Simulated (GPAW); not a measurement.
# Te2W (bilayer of trigonal-prismatic sheets, stacked parallel): sheet polarisability

Wanted: the sheet polarisability of Te2W (bilayer of trigonal-prismatic sheets, stacked parallel), with cost.

Main program and level: GPAW 26.7.0; LDA and many-body steps on it, plane waves.

### Step 1. Set-up

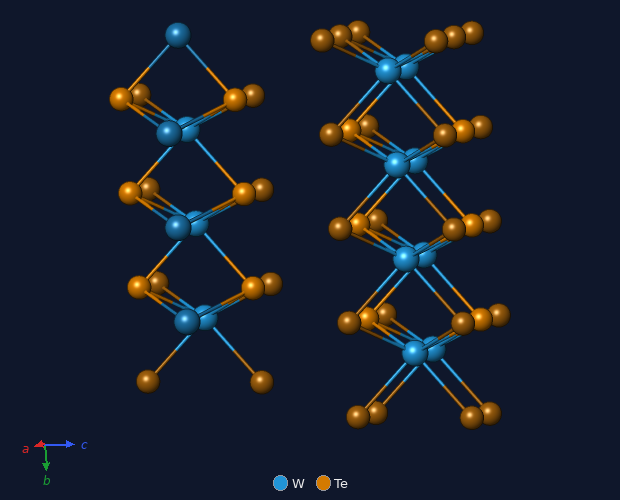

The starting structure, seen from the side, with the c axis across the page (tungsten blue, tellurium orange). 1×3×1 cells are drawn. Some periodic images of atoms are drawn too.

The cell holds 6 atoms: 2 W and 4 Te. Its edges and angles: a = 3.466 Å, b = 3.466 Å, c = 21.500 Å, α = 90.0°, β = 90.0°, γ = 120.0°. It derives from Te2W. Vacuum lies along c.

As a file:

```xyz
6
Lattice="3.4660 0.0000 0.0000 -1.7330 3.0016 0.0000 0.0000 0.0000 21.5000" Properties=species:S:1:pos:R:3
W     0.0000    2.0011    7.2909
Te    1.7330    1.0005    9.0903
Te    1.7330    1.0005    5.4951
W     3.4660    0.0000   14.2080
Te    0.0000    2.0011   16.0049
Te    0.0000    2.0011   12.4108
```

The structure was relaxed with LDA. The runs that relaxed it are not among those shown. Spin-orbit coupling is left out unless a step names it.

### Step 2. Empty states on the mesh, 12×12×1 mesh, 118 bands

This step: GPAW 26.7.0; DFT, LDA, plane waves, PAW.

The sums over transitions need many empty states on a uniform mesh; this step solves for them.

Contents of run.py:

```python
import json
import numpy as np
from gpaw.mpi import world
from gpaw import GPAW

calc = GPAW('gs.gpw').fixed_density(kpts={'size': (12, 12, 1), 'gamma': True},
    nbands=137,
    convergence={'bands': 118},
    update_fermi_level=True,
    txt='nscf.txt')
calc.write('full.gpw', mode='all')
res = {}
kpts = calc.get_ibz_k_points()
res['kpts'] = kpts
res['eigenvalues'] = [calc.get_eigenvalues(kpt=k) for k in range(len(kpts))]
res['n_electrons'] = calc.get_number_of_electrons()

if world.rank == 0:
    with open('result.json', 'w') as f:
        json.dump(res, f, default=lambda x: x.tolist())
```

On the command line:

```
$ mpirun -n 8 gpaw python run.py
```

Numbers of over 12 decimals in the logs are rounded to 6 here.

The program printed:

```text
Diagonalizing LCAO Hamiltonian
Converting LCAO to pw mode
convergence criteria:
- Maximum integral of absolute [eigenst]ate change: 4e-08 eV^2 / valence electron
maximum number of iterations: 100

SCF iterations
|iter     |     time |      energy | eigst |  dens |
|iter:   1|  |             | +3.59 |       |
|iter:   2|  |             | +2.35 |       |
|iter:   3|  |             | +1.32 |       |
[...]
|iter:  13|  |             | -6.49 |       |
|iter:  14|  |             | -7.09 |       |
|iter:  15|  |             | -7.42c|       |
SCF steps: 15
  __  _  _
 | _ |_)|_||  |
 |__||  | ||/\| - 26.7.0

Input parameters:
  mode=PW(ecut=450.000000),
  convergence={'bands': 118},
  gpts=array([ 18,  18, 108]),
  kpts=MonkhorstPack(size=(12, 12, 1), gamma=True),
  maxiter=100,
  nbands=137,
  occupations=Occupations(name='fermi-dirac', width=0.001, fixmagmom=False),
  parallel={},
  xc=XC(name='LDA')
# Writing to full.gpw (mode='all')
  [... matrices ...]

timing:  # [seconds]
  Total: 0.159  # ━━━━━━━━━━━━━━━━━━━━━━━━━━━━━━━━━━━━━━━━━━━━━━━━━━━━━━━━━━━
```

It took 1.7 min on 8 MPI ranks of Arm Neoverse V1, shared host; peak memory 1.8 GiB; 11 min of CPU time.

Numbers from this step:

```yaml
gap: 1.162 eV
k_of_the_valence_top: 0.3333, 0.3333, 0
k_of_the_conduction_bottom: 0.4167, -0.1667, 0
least_direct_gap: 1.174 eV
k_points_computed: 19
lowest_point_of_the_top_converged_band_above_the_valence_top: 26.93 eV
```

On this mesh the gap is 1.162 eV.

### Step 3. RPA response

The response function is computed on a frequency grid, with local fields up to the given cutoff.

This step: linear response, RPA, on LDA, plane waves, PAW.

Contents of run.py:

```python
import json
import numpy as np
from gpaw.mpi import world
from gpaw.response.df import DielectricFunction

df = DielectricFunction('full.gpw',
    ecut=50,
    nbands=118,
    eta=0.2,
    frequencies={'type': 'nonlinear', 'domega0': 0.05, 'omega2': 10.0},
    intraband=False,
    truncation='2D',
    txt='df.txt')
res = {'optical': {}, 'eels': []}
for d in 'x':
    y0, y = df.get_polarizability(direction=d, xc='RPA', filename=None)
    res['optical'][d] = [y0.real, y0.imag, y.real, y.imag]
res['w'] = df.get_frequencies()
for q_c in [[0.0833333333, 0, 0], [0.25, 0, 0], [0.5, 0, 0], [0.75, 0, 0], [1.25, 0, 0]]:
    res['eels'].append(df.get_eels_spectrum(q_c=q_c, xc='RPA', filename=None))

if world.rank == 0:
    with open('result.json', 'w') as f:
        json.dump(res, f, default=lambda x: x.tolist())
```

On the command line:

```
$ mpirun -n 8 gpaw python run.py
```

The program printed:

```text
Using integrator: PointIntegrator
NonLinearFrequencyDescriptor(from 0.000 to 102.780 eV, 392 points)
Nonperiodic BCs:  [False False  True]
Using integrator: PointIntegrator
NonLinearFrequencyDescriptor(from 0.000 to 102.780 eV, 392 points)
Nonperiodic BCs:  [False False  True]

Calculating chi0 body with:
    Ground state adapter containing:
    Number of spins: 1
    Number of kpoints: 144
    Number of irreducible kpoints: 19
    Number of completely occupied states: 26
    Number of partially occupied states: 26
    Occupied states memory: 13.88232421875 M / cpu

    Linear response parametrization:
    q_c: [0.0, 0.0, 0.0]
    Number of frequency points: 392
    Planewave cutoff: 50.0
    Number of bands: 118
    Number of planewaves: 151
    Broadening (eta): 0.2
    comm.size: 8
    kncomm.size: 8
    blockcomm.size: 1

    Memory estimate of potentially large arrays:
        chi0_wGG: 136.382935 M / cpu
Integrating chi0 body.

Symmetries of q_c:
    Direct symmetries (Uq -> q): 6
    Indirect symmetries (TUq -> q): 6
In total 12 allowed symmetries.

  [... matrices ...]
19 groups of equivalent kpoints. 86.805556% reduction.

Integral kind: spectral function

Calculating chi0 optical extensions with:
    Ground state adapter containing:
    Number of spins: 1
    Number of kpoints: 144
    Number of irreducible kpoints: 19
    Number of completely occupied states: 26
    Number of partially occupied states: 26
    Occupied states memory: 13.88232421875 M / cpu

    Linear response parametrization:
    Number of frequency points: 392
    Planewave cutoff: 50.0
    Number of bands: 118
    Number of planewaves: 151
    Broadening (eta): 0.2
Integrating chi0 head and wings.

Symmetries of q_c:
    Direct symmetries (Uq -> q): 6
    Indirect symmetries (TUq -> q): 6
In total 12 allowed symmetries.

  [... matrices ...]
19 groups of equivalent kpoints. 86.805556% reduction.

Integral kind: spectral function wings

Calculating chi0 body with:
    Ground state adapter containing:
    Number of spins: 1
    Number of kpoints: 144
    Number of irreducible kpoints: 19
    Number of completely occupied states: 26
    Number of partially occupied states: 26
    Occupied states memory: 13.88232421875 M / cpu

    Linear response parametrization:
    q_c: [0.0833333333, 0.0, 0.0]
    Number of frequency points: 392
    Planewave cutoff: 50.0
    Number of bands: 118
    Number of planewaves: 159
    Broadening (eta): 0.2
    comm.size: 8
    kncomm.size: 8
    blockcomm.size: 1

    Memory estimate of potentially large arrays:
        chi0_wGG: 151.216919 M / cpu
Integrating chi0 body.

Symmetries of q_c:
    Direct symmetries (Uq -> q): 2
    Indirect symmetries (TUq -> q): 0
In total 2 allowed symmetries.

  [... matrices ...]
78 groups of equivalent kpoints. 45.833333% reduction.

Integral kind: spectral function

[... 4 further calls ...]
```

Wall time 2.4 min (8 MPI ranks); peak memory 5.7 GiB; 16 min of CPU time.

This step gave:

```
static polarisability of the sheet (Å) : 17.77
the same without local fields          : 18.66
```

The static value is 17.77.

The Im polarisability of the sheet has structure finer than the step of the table below, so its rows give means over 5 eV, whole bins alone (the curve runs from 0 to 39.8 eV). Peaks (eV: height): xx, no local fields 3.8: 22.6; xx, local fields 3.8: 21.9.

RPA, broadening 0.2 eV. Im polarisability of the sheet against photon energy; means over each step:

```tsv
photon energy (eV)	xx, no local fields (Å)	xx, local fields (Å)
5	12.8	12.4
10	4.00	3.74
15	1.05	1.05
20	0.295	0.345
25	0.139	0.165
30	0.0665	0.111
35	0.0179	0.0189
```

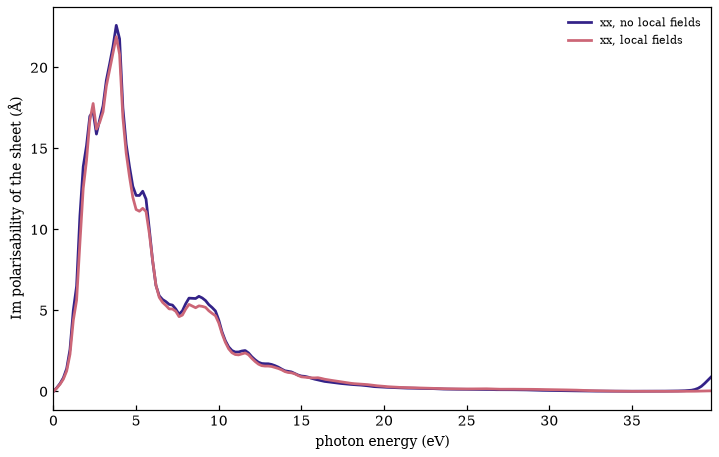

Im polarisability of the sheet against photon energy.

### Step 4. RPA response, local-field cutoff (12×12×1 mesh, 118 bands, screening to 100 eV, broadening 0.2 eV)

run.py: that of step 3 with these lines changed.

```diff
@@ -6,3 +6,3 @@
 df = DielectricFunction('full.gpw',
-    ecut=50,
+    ecut=100,
     nbands=118,
@@ -18,3 +18,3 @@
 res['w'] = df.get_frequencies()
-for q_c in [[0.0833333333, 0, 0], [0.25, 0, 0], [0.5, 0, 0], [0.75, 0, 0], [1.25, 0, 0]]:
+for q_c in [[0.5, 0, 0]]:
     res['eels'].append(df.get_eels_spectrum(q_c=q_c, xc='RPA', filename=None))
```

On the command line:

```
$ mpirun -n 8 gpaw python run.py
```

The program printed:

```text
Using integrator: PointIntegrator
NonLinearFrequencyDescriptor(from 0.000 to 102.780 eV, 392 points)
Nonperiodic BCs:  [False False  True]
Using integrator: PointIntegrator
NonLinearFrequencyDescriptor(from 0.000 to 102.780 eV, 392 points)
Nonperiodic BCs:  [False False  True]

Calculating chi0 body with:
    Ground state adapter containing:
    Number of spins: 1
    Number of kpoints: 144
    Number of irreducible kpoints: 19
    Number of completely occupied states: 26
    Number of partially occupied states: 26
    Occupied states memory: 13.88232421875 M / cpu

    Linear response parametrization:
    q_c: [0.0, 0.0, 0.0]
    Number of frequency points: 392
    Planewave cutoff: 100.0
    Number of bands: 118
    Number of planewaves: 509
    Broadening (eta): 0.2
    comm.size: 8
    kncomm.size: 8
    blockcomm.size: 1

    Memory estimate of potentially large arrays:
        chi0_wGG: 1549.678833 M / cpu
Integrating chi0 body.

Symmetries of q_c:
    Direct symmetries (Uq -> q): 6
    Indirect symmetries (TUq -> q): 6
In total 12 allowed symmetries.

  [... matrices ...]
19 groups of equivalent kpoints. 86.805556% reduction.

Integral kind: spectral function

Calculating chi0 optical extensions with:
    Ground state adapter containing:
    Number of spins: 1
    Number of kpoints: 144
    Number of irreducible kpoints: 19
    Number of completely occupied states: 26
    Number of partially occupied states: 26
    Occupied states memory: 13.88232421875 M / cpu

    Linear response parametrization:
    Number of frequency points: 392
    Planewave cutoff: 100.0
    Number of bands: 118
    Number of planewaves: 509
    Broadening (eta): 0.2
Integrating chi0 head and wings.

Symmetries of q_c:
    Direct symmetries (Uq -> q): 6
    Indirect symmetries (TUq -> q): 6
In total 12 allowed symmetries.

  [... matrices ...]
19 groups of equivalent kpoints. 86.805556% reduction.

Integral kind: spectral function wings

Calculating chi0 body with:
    Ground state adapter containing:
    Number of spins: 1
    Number of kpoints: 144
    Number of irreducible kpoints: 19
    Number of completely occupied states: 26
    Number of partially occupied states: 26
    Occupied states memory: 13.88232421875 M / cpu

    Linear response parametrization:
    q_c: [0.5, 0.0, 0.0]
    Number of frequency points: 392
    Planewave cutoff: 100.0
    Number of bands: 118
    Number of planewaves: 510
    Broadening (eta): 0.2
    comm.size: 8
    kncomm.size: 8
    blockcomm.size: 1

    Memory estimate of potentially large arrays:
        chi0_wGG: 1555.77392578125 M / cpu
Integrating chi0 body.

Symmetries of q_c:
    Direct symmetries (Uq -> q): 2
    Indirect symmetries (TUq -> q): 2
In total 4 allowed symmetries.

  [... matrices ...]
43 groups of equivalent kpoints. 70.138889% reduction.

Integral kind: spectral function
```

It took 2.2 min on 8 MPI ranks; peak memory 39 GiB; 14 min of CPU time.

This step gave:

- static polarisability of the sheet (Å): 17.25
- the same without local fields: 18.66

The static value is 17.25.

### Step 5. RPA response, fewer bands (12×12×1 mesh, 28 bands, screening to 50 eV, broadening 0.2 eV)

run.py: that of step 4 with these lines changed.

```diff
@@ -6,4 +6,4 @@
 df = DielectricFunction('full.gpw',
-    ecut=100,
-    nbands=118,
+    ecut=50,
+    nbands=28,
     eta=0.2,
@@ -18,3 +18,3 @@
 res['w'] = df.get_frequencies()
-for q_c in [[0.5, 0, 0]]:
+for q_c in []:
     res['eels'].append(df.get_eels_spectrum(q_c=q_c, xc='RPA', filename=None))
```

On the command line:

```
$ mpirun -n 8 gpaw python run.py
```

The program printed:

```text
Using integrator: PointIntegrator
NonLinearFrequencyDescriptor(from 0.000 to 77.361 eV, 369 points)
Nonperiodic BCs:  [False False  True]
Using integrator: PointIntegrator
NonLinearFrequencyDescriptor(from 0.000 to 77.361 eV, 369 points)
Nonperiodic BCs:  [False False  True]

Calculating chi0 body with:
    Ground state adapter containing:
    Number of spins: 1
    Number of kpoints: 144
    Number of irreducible kpoints: 19
    Number of completely occupied states: 26
    Number of partially occupied states: 26
    Occupied states memory: 13.88232421875 M / cpu

    Linear response parametrization:
    q_c: [0.0, 0.0, 0.0]
    Number of frequency points: 369
    Planewave cutoff: 50.0
    Number of bands: 28
    Number of planewaves: 151
    Broadening (eta): 0.2
    comm.size: 8
    kncomm.size: 8
    blockcomm.size: 1

    Memory estimate of potentially large arrays:
        chi0_wGG: 128.380875 M / cpu
Integrating chi0 body.

Symmetries of q_c:
    Direct symmetries (Uq -> q): 6
    Indirect symmetries (TUq -> q): 6
In total 12 allowed symmetries.

  [... matrices ...]
19 groups of equivalent kpoints. 86.805556% reduction.

Integral kind: spectral function

Calculating chi0 optical extensions with:
    Ground state adapter containing:
    Number of spins: 1
    Number of kpoints: 144
    Number of irreducible kpoints: 19
    Number of completely occupied states: 26
    Number of partially occupied states: 26
    Occupied states memory: 13.88232421875 M / cpu

    Linear response parametrization:
    Number of frequency points: 369
    Planewave cutoff: 50.0
    Number of bands: 28
    Number of planewaves: 151
    Broadening (eta): 0.2
Integrating chi0 head and wings.

Symmetries of q_c:
    Direct symmetries (Uq -> q): 6
    Indirect symmetries (TUq -> q): 6
In total 12 allowed symmetries.

  [... matrices ...]
19 groups of equivalent kpoints. 86.805556% reduction.

Integral kind: spectral function wings
```

Wall time 23 s (8 MPI ranks); peak memory 4.6 GiB.

This step gave:

- static polarisability of the sheet (Å): 8.296
- the same without local fields: 8.767

### Step 6. RPA response, scissors (12×12×1 mesh, 118 bands, screening to 50 eV, broadening 0.2 eV)

run.py: that of step 5 with these lines changed.

```diff
@@ -7,3 +7,3 @@
     ecut=50,
-    nbands=28,
+    nbands=118,
     eta=0.2,
@@ -12,2 +12,3 @@
     truncation='2D',
+    eshift=0.5,
     txt='df.txt')
```

On the command line:

```
$ mpirun -n 8 gpaw python run.py
```

The program printed:

```text
Using integrator: PointIntegrator
NonLinearFrequencyDescriptor(from 0.000 to 102.780 eV, 392 points)
Nonperiodic BCs:  [False False  True]
Using integrator: PointIntegrator
NonLinearFrequencyDescriptor(from 0.000 to 102.780 eV, 392 points)
Nonperiodic BCs:  [False False  True]

Calculating chi0 body with:
    Ground state adapter containing:
    Number of spins: 1
    Number of kpoints: 144
    Number of irreducible kpoints: 19
    Number of completely occupied states: 26
    Number of partially occupied states: 26
    Occupied states memory: 13.88232421875 M / cpu

[...]
Number of spins: 1
    Number of kpoints: 144
    Number of irreducible kpoints: 19
    Number of completely occupied states: 26
    Number of partially occupied states: 26
    Occupied states memory: 13.88232421875 M / cpu

    Linear response parametrization:
    Number of frequency points: 392
    Planewave cutoff: 50.0
    Number of bands: 118
    Number of planewaves: 151
    Broadening (eta): 0.2
Integrating chi0 head and wings.

Symmetries of q_c:
    Direct symmetries (Uq -> q): 6
    Indirect symmetries (TUq -> q): 6
In total 12 allowed symmetries.

  [... matrices ...]
19 groups of equivalent kpoints. 86.805556% reduction.

Integral kind: spectral function wings
```

Elapsed: 38 s, on 8 MPI ranks; peak memory 4.8 GiB.

This step gave:

- static polarisability of the sheet (Å): 15.32
- the same without local fields: 16.02

The static value is 15.32.

RPA, broadening 0.2 eV. The Im polarisability of the sheet by photon energy; read off at these points:

```tsv
photon energy (eV)	xx, no local fields (Å)	xx, local fields (Å)
0.00	0	0
2.50	15.3	14.5
4.40	22.8	21.9
5.00	14.5	13.9
7.50	5.41	5.15
10.00	5.26	4.90
12.50	2.15	2.05
15.00	1.17	1.14
17.50	0.541	0.664
20.00	0.294	0.361
22.50	0.195	0.225
25.00	0.138	0.160
27.50	0.112	0.144
30.00	0.0723	0.124
32.50	0.0324	0.0695
35.00	0.0146	0.0150
37.50	0.0213	0.00974
```

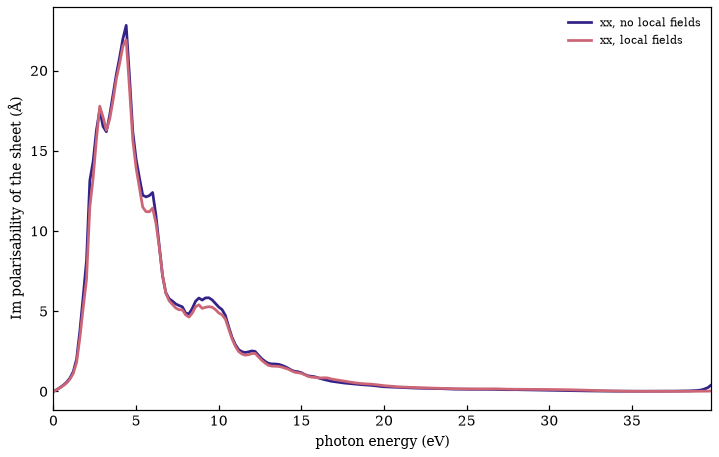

Im polarisability of the sheet against photon energy.

### Step 7. RPA response, unknown integration mode (12×12×1 mesh, 118 bands, screening to 30 eV, broadening 0.2 eV)

run.py: that of step 6 with these lines changed.

```diff
@@ -6,3 +6,3 @@
 df = DielectricFunction('full.gpw',
-    ecut=50,
+    ecut=30,
     nbands=118,
@@ -12,3 +12,3 @@
     truncation='2D',
-    eshift=0.5,
+    integrationmode='gaussian',
     txt='df.txt')
```

On the command line:

```
$ mpirun -n 8 gpaw python run.py
```

The program printed:

```text

--- the script ended with ---
ValueError: Integration mode "gaussian" not implemented.
```

Elapsed: 14 s, on 8 MPI ranks; peak memory 1.3 GiB.

The run stopped with an error after 14 s.

The program's words: ValueError: Integration mode "gaussian" not implemented.

The fault put into this input: unknown integration mode.

### Step 8. The runs together

Times are wall times on 8 MPI ranks of Arm Neoverse V1, shared host, good to a factor of about two.

The polarisability of a sheet is α = (ε − 1) L / 4π, with L the height of the cell, and does not depend on L.

```tsv
run	static polarisability (Å)	without local fields	time
RPA response	17.77	18.66	2.4 min
RPA response, local-field cutoff (12×12×1 mesh, 118 bands, screening to 100 eV, broadening 0.2 eV)	17.25	18.66	2.2 min
RPA response, fewer bands (12×12×1 mesh, 28 bands, screening to 50 eV, broadening 0.2 eV)	8.30	8.77	23 s
RPA response, scissors (12×12×1 mesh, 118 bands, screening to 50 eV, broadening 0.2 eV)	15.32	16.02	38 s
```

### Step 9. Summary of results

```yaml
rpa_response: static polarisability (Å) 17.77
rpa_response_local_field_cutoff_12x12x1_mesh_118_bands_screening_to_100_ev_broadening_0p2_ev: static polarisability (Å) 17.25
rpa_response_fewer_bands_12x12x1_mesh_28_bands_screening_to_50_ev_broadening_0p2_ev: static polarisability (Å) 8.30
rpa_response_scissors_12x12x1_mesh_118_bands_screening_to_50_ev_broadening_0p2_ev: static polarisability (Å) 15.32
```

In words: In the optical limit the electronic static polarisability (Å) is 17.77, against 18.66 without local fields. RPA response, local-field cutoff (12×12×1 mesh, 118 bands, screening to 100 eV, broadening 0.2 eV): static polarisability (Å) = 17.25. RPA response, fewer bands (12×12×1 mesh, 28 bands, screening to 50 eV, broadening 0.2 eV): static polarisability (Å) = 8.30. RPA response, scissors (12×12×1 mesh, 118 bands, screening to 50 eV, broadening 0.2 eV): static polarisability (Å) = 15.32. ε(0) converges slowly with a Γ-centred mesh, and this one is not shown settled. Unless a shift is named, the levels are those of the density functional, and only a kernel with a long-range part can bind an exciton.

[Paths, hosts, dates, memory and timing lines, banners, echoed tables and standing remarks are left out of the program output.]

[Logs are printed without paths, hosts, clocks, repeated set-up lines and the standing remarks that a program may print on its own settings, such as how far it seeks lower states.]

[Runs of the session that timed out or met a known fault of the program may be left out.]

[Hosts, paths, dates, database ids (printed as entryN), source tags and the programs' standing remarks are cut or masked in the printed files.]
